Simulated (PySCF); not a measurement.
## Spin–spin coupling calculation, with input and output: C₇H₉S (charge +1)

System: C₇H₉S, charge +1, SMILES CCc1cccc[s+]1.
Method: PBE0/6-31G indirect spin-spin coupling, non-relativistic, gas phase (PySCF 2.14.0).

The geometry comes from this level: GFN2-xTB. It belongs to a series of runs on one base structure; here: PBE0/6-31G; conv 1e-06. Figures and captions count atoms from 1; the log counts them from 0 in places.

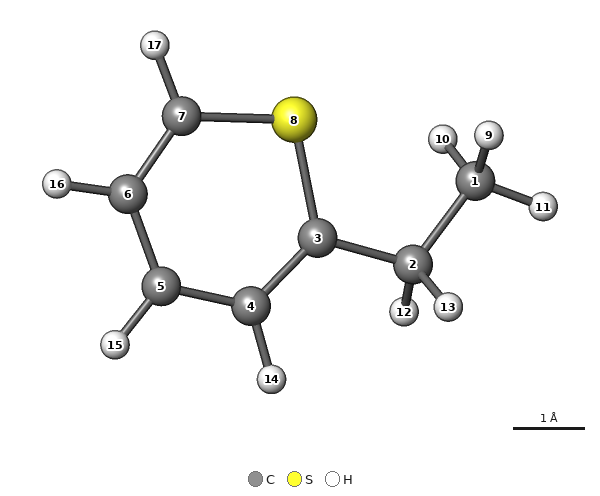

The input geometry (ball-and-stick view, seen at a tilt; atoms are numbered from 1 in the order of the input).

Input
```
{"job": {"kind": "j", "xc": "PBE0", "basis": "6-31G", "scf": {"conv": 1e-06}}, "charge": 1, "multiplicity": 1}
C     -2.506968     0.938984    -0.086517
C     -1.700755    -0.320772    -0.361266
C     -0.242523    -0.189076    -0.100393
C      0.621744    -1.263039    -0.254218
C      1.986161    -1.208527    -0.035028
C      2.643741    -0.045563     0.375404
C      1.983403     1.131011     0.590697
S      0.312119     1.349462     0.394429
H     -2.183094     1.761419    -0.721777
H     -2.417006     1.241933     0.955087
H     -3.557802     0.753883    -0.290834
H     -2.085539    -1.149354     0.242968
H     -1.835115    -0.626764    -1.405035
H      0.187587    -2.203412    -0.567410
H      2.570031    -2.104358    -0.186479
H      3.712647    -0.075667     0.530666
H      2.504372     2.021868     0.909797
```

The first line tells a small driver script what to run in PySCF; the rest is the geometry in Å.

Launched with:
```bash
OMP_NUM_THREADS=1 python <driver script> task.json out
```

Log
```
final grid: 138552 points
cycle   1  E = -669.4675243592  dE =  1.648e+00  |g| = 3.545e-01  |ddm| = 4.129e+00
cycle   2  E = -669.4466306563  dE =  2.089e-02  |g| = 4.495e-01  |ddm| = 1.313e+00
cycle   3  E = -669.5037614808  dE = -5.713e-02  |g| = 8.778e-02  |ddm| = 6.076e-01
cycle   4  E = -669.5058383176  dE = -2.077e-03  |g| = 3.422e-02  |ddm| = 1.610e-01
cycle   5  E = -669.5061636029  dE = -3.253e-04  |g| = 6.855e-03  |ddm| = 4.516e-02
cycle   6  E = -669.5061738160  dE = -1.021e-05  |g| = 3.692e-03  |ddm| = 1.325e-02
cycle   7  E = -669.5061778438  dE = -4.028e-06  |g| = 7.199e-04  |ddm| = 5.427e-03
cycle   8  E = -669.5061779926  dE = -1.488e-07  |g| = 1.587e-04  |ddm| = 1.105e-03
converged SCF energy = -669.5061779926

Indirect spin-spin couplings (Hz)
  i      j    bonds     total        FC       PSO       DSO        SD
  0 C    1 C    1     43.905    43.823    -0.121     0.203         -
  0 C    2 C    2     -2.237    -1.969    -0.309     0.041         -
  0 C    3 C    3      3.463     3.492     0.029    -0.058         -
  0 C    4 C    4      0.596     0.583     0.070    -0.057         -
  0 C    6 C    4      1.096     1.165     0.003    -0.072         -
  0 C    7 S    3      4.918     4.924    -0.019     0.013         -
  0 C    8 H    1    145.738   143.841     1.069     0.828         -
  0 C    9 H    1    145.777   143.883     1.067     0.827         -
  0 C   10 H    1    149.333   147.611     0.998     0.724         -
  0 C   11 H    2     -5.432    -5.493     0.208    -0.147         -
  0 C   12 H    2     -5.600    -5.668     0.211    -0.144         -
  0 C   13 H    4     -0.151    -0.043     0.114    -0.222         -
  1 C    2 C    1     53.244    55.077    -2.128     0.295         -
  1 C    3 C    2     -0.210     0.025    -0.254     0.019         -
  1 C    4 C    3      2.910     2.656     0.310    -0.057         -
  1 C    5 C    4     -1.063    -1.005    -0.000    -0.058         -
  1 C    6 C    3      1.648     2.001    -0.274    -0.078         -
  1 C    7 S    2      3.561     4.185    -0.629     0.004         -
  1 C    8 H    2     -4.878    -4.939     0.155    -0.094         -
  1 C    9 H    2     -4.912    -4.976     0.156    -0.092         -
  1 C   10 H    2     -3.635    -3.707     0.197    -0.125         -
  1 C   11 H    1    157.286   155.452     0.815     1.019         -
  1 C   12 H    1    156.663   154.821     0.823     1.020         -
  1 C   13 H    3      4.620     4.564    -0.101     0.157         -
  1 C   15 H    5      0.625     0.825     0.100    -0.300         -
  1 C   16 H    4      0.720     1.026     0.056    -0.362         -
  2 C    3 C    1     69.437    75.269    -6.137     0.305         -
  2 C    4 C    2     -3.594    -4.637     1.027     0.016         -
  2 C    5 C    3      9.404     9.055     0.325     0.024         -
  2 C    6 C    2     -3.872    -2.530    -1.358     0.016         -
  2 C    7 S    1    -20.670   -11.801    -8.932     0.063         -
  2 C    8 H    3      2.834     2.942    -0.225     0.117         -
  2 C    9 H    3      3.045     3.116    -0.202     0.131         -
  2 C   10 H    3     13.464    13.691     0.098    -0.324         -
  2 C   11 H    2     -5.811    -5.803    -0.121     0.113         -
  2 C   12 H    2     -6.498    -6.537    -0.079     0.119         -
  2 C   13 H    2      1.394     2.587    -1.089    -0.104         -
  2 C   14 H    3      7.666     7.847     0.210    -0.391         -
  2 C   15 H    4     -2.486    -2.248     0.108    -0.345         -
  2 C   16 H    3      6.024     6.769    -0.267    -0.477         -
  3 C    4 C    1     72.831    78.956    -6.371     0.246         -
  3 C    5 C    2     -5.384    -5.712     0.331    -0.004         -
  3 C    6 C    3     10.643    10.262     0.364     0.017         -
  3 C    7 S    2     -1.912    -1.807    -0.104    -0.001         -
  3 C    8 H    4     -0.894    -0.744     0.070    -0.220         -
  3 C    9 H    4     -0.915    -0.775     0.066    -0.205         -
  3 C   10 H    4      0.522     0.670     0.116    -0.264         -
  3 C   11 H    3      4.740     4.845    -0.208     0.103         -
  3 C   12 H    3      4.542     4.649    -0.187     0.080         -
  3 C   13 H    1    176.659   175.638    -0.020     1.041         -
  3 C   14 H    2     -3.650    -2.349    -1.029    -0.273         -
  3 C   15 H    3      6.654     6.984     0.126    -0.457         -
  3 C   16 H    4     -3.036    -2.764     0.135    -0.407         -
  4 C    5 C    1     69.490    74.849    -5.600     0.241         -
  4 C    6 C    2     -5.045    -5.859     0.816    -0.002         -
  4 C    7 S    3      2.706     2.257     0.451    -0.002         -
  4 C    8 H    5      0.177     0.333     0.050    -0.205         -
  4 C    9 H    5      0.260     0.413     0.044    -0.197         -
  4 C   10 H    5      0.310     0.469     0.084    -0.242         -
  4 C   11 H    4     -0.813    -0.716     0.087    -0.184         -
  4 C   12 H    4     -0.917    -0.811     0.080    -0.186         -
  4 C   13 H    2     -5.149    -3.768    -1.111    -0.270         -
  4 C   14 H    1    174.556   174.092    -0.439     0.903         -
  4 C   15 H    2     -4.057    -2.803    -0.960    -0.294         -
  4 C   16 H    3      6.879     7.211     0.141    -0.473         -
  5 C    6 C    1     70.971    77.423    -6.704     0.252         -
  5 C    7 S    2     -2.265    -1.762    -0.498    -0.005         -
  5 C    8 H    6     -0.257    -0.069     0.014    -0.201         -
  5 C    9 H    6     -0.318    -0.138     0.013    -0.194         -
  5 C   11 H    5      1.303     1.478     0.043    -0.218         -
  5 C   12 H    5      1.416     1.590     0.041    -0.215         -
  5 C   13 H    3      6.823     7.153     0.122    -0.452         -
  5 C   14 H    2     -3.214    -2.048    -0.887    -0.279         -
  5 C   15 H    1    179.817   178.886    -0.012     0.944         -
  5 C   16 H    2     -5.987    -4.618    -1.048    -0.321         -
  6 C    7 S    1    -21.406   -13.243    -8.215     0.052         -
  6 C    8 H    5      0.590     0.843    -0.005    -0.247         -
  6 C    9 H    5      0.539     0.783    -0.006    -0.238         -
  6 C   10 H    5      0.781     1.034     0.059    -0.311         -
  6 C   11 H    4      0.519     0.806     0.003    -0.290         -
  6 C   12 H    4      0.579     0.861     0.004    -0.286         -
  6 C   13 H    4     -2.485    -2.261     0.161    -0.385         -
  6 C   14 H    3      8.025     8.270     0.213    -0.457         -
  6 C   15 H    2      0.881     2.184    -1.025    -0.278         -
  6 C   16 H    1    196.722   196.081    -0.377     1.018         -
  7 S    8 H    4      0.532     0.420     0.031     0.081         -
  7 S    9 H    4      0.456     0.351     0.027     0.077         -
  7 S   10 H    4      2.272     2.356    -0.001    -0.084         -
  7 S   11 H    3      2.225     2.400    -0.097    -0.078         -
  7 S   12 H    3      1.964     2.128    -0.092    -0.072         -
  7 S   13 H    3      1.231     1.489    -0.135    -0.123         -
  7 S   14 H    4     -0.871    -0.746    -0.013    -0.112         -
  7 S   15 H    3      1.742     2.053    -0.188    -0.123         -
  7 S   16 H    2      9.260    10.931    -1.620    -0.051         -
  8 H    9 H    2    -18.534   -17.437     1.005    -2.101         -
  8 H   10 H    2    -21.893   -20.574     0.986    -2.305         -
  8 H   11 H    3     10.728    12.329     1.043    -2.644         -
  8 H   12 H    3      3.167     3.361     0.071    -0.265         -
  8 H   13 H    5     -0.476     0.094     0.408    -0.978         -
  8 H   14 H    6     -0.792    -0.181     0.334    -0.945         -
  8 H   15 H    7     -0.448     0.178     0.272    -0.898         -
  8 H   16 H    6     -0.799    -0.196     0.141    -0.744         -
  9 H   10 H    2    -21.830   -20.501     0.983    -2.312         -
  9 H   11 H    3      2.854     3.080     0.085    -0.311         -
  9 H   12 H    3     10.357    11.956     1.050    -2.649         -
  9 H   13 H    5     -0.432     0.107     0.387    -0.926         -
  9 H   14 H    6     -0.808    -0.212     0.326    -0.921         -
  9 H   15 H    7     -0.446     0.168     0.269    -0.883         -
  9 H   16 H    6     -0.816    -0.216     0.142    -0.742         -
 10 H   11 H    3      3.797     4.012     0.070    -0.284         -
 10 H   12 H    3      3.629     3.862     0.089    -0.322         -
 10 H   13 H    5     -0.354     0.036     0.365    -0.755         -
 10 H   14 H    6     -0.372     0.170     0.354    -0.897         -
 10 H   15 H    7     -0.456     0.153     0.347    -0.956         -
 10 H   16 H    6     -0.808    -0.085     0.345    -1.069         -
 11 H   12 H    2    -31.319   -30.612     0.943    -1.650         -
 11 H   13 H    4     -0.943    -1.583    -0.498     1.138         -
 11 H   14 H    5     -0.456    -0.012     0.292    -0.736         -
 11 H   15 H    6     -1.542    -0.875     0.375    -1.042         -
 11 H   16 H    5     -0.921    -0.004     0.391    -1.308         -
 12 H   13 H    4     -1.157    -1.689    -0.417     0.950         -
 12 H   14 H    5     -0.489    -0.029     0.297    -0.757         -
 12 H   15 H    6     -1.625    -0.957     0.372    -1.039         -
 12 H   16 H    5     -1.101    -0.191     0.383    -1.293         -
 13 H   14 H    3     10.350    10.584    -0.119    -0.115         -
 13 H   15 H    4     -1.205    -0.121     0.622    -1.706         -
 13 H   16 H    5      0.470     1.664     0.598    -1.793         -
 14 H   15 H    3      9.263     9.515    -0.014    -0.237         -
 14 H   16 H    4     -0.636     0.518     0.610    -1.764         -
 15 H   16 H    3     10.034    10.374    -0.071    -0.269         -
```

Results in brief

| quantity | value |
| --- | --- |
| outcome | converged |
| total energy | −669.506178 hartree |
| HOMO | −12.91 eV |
| LUMO | −7.42 eV |
| hardware | 1 CPU thread, shared host |
| wall time | 15 s |
| peak memory | 0.65 GiB |

Notes

Settings chosen away from the usual ones: PBE0/6-31G; conv 1e-06.

Hardware: one thread of AMD EPYC 7B13. The machine was shared with other jobs.
